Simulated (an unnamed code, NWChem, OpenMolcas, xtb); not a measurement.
Ligand exchange: C4H9Cl + CuSH → C4H10S + CuCl

Species: C4H9Cl (1-chlorobutane) `CCCCCl`, singlet; CuSH `[SH][Cu]`, singlet; C4H10S (1-butanethiol) `CCCCS`, singlet; CuCl (cuprous chloride), singlet. The partners trade Cl for SH: C–Cl and Cu–SH bonds give way to C–SH and Cu–Cl.

Shapes, held fixed at every level: PBE0-D4/def2-TZVP. Flexible molecules stand in one conformer, not always the lowest. Programs: unnamed code, NWChem 7.3.0, OpenMolcas 26.06, xtb 6.7.1. A level may come from different programs for different species; with the same settings they agree closely. Electronic energies: no zero-point or thermal term.

| level | kind | ΔE (kJ/mol) |
| --- | --- | --- |
| GFN2-xTB | semi-empirical | -39.5 |
| HF/STO-3G | Hartree–Fock | -106.9 |
| HF/3-21G | Hartree–Fock | -87.5 |
| HF/def2-SVP | Hartree–Fock | -62.7 |
| B3LYP/6-31G* (spherical functions) | global hybrid | -33.8 |
| PBE0/def2-SVP | global hybrid | -35.0 |

PBE0/def2-SVP gives ΔE = -35.0 kJ/mol; the levels span -106.9 to -33.8. The median of the levels is -51.1. No measured value is set beside it here. Rows in sets without polarisation functions are far from converged.

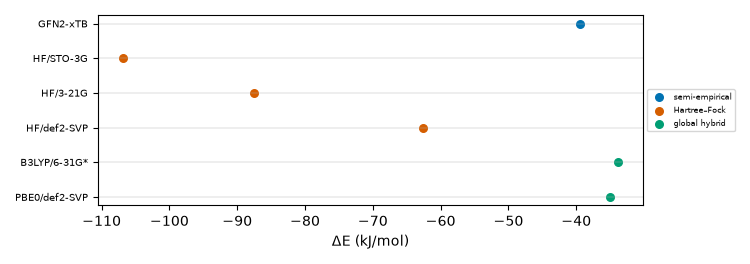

The values of the table, level by level.

The unnamed code was a development build.
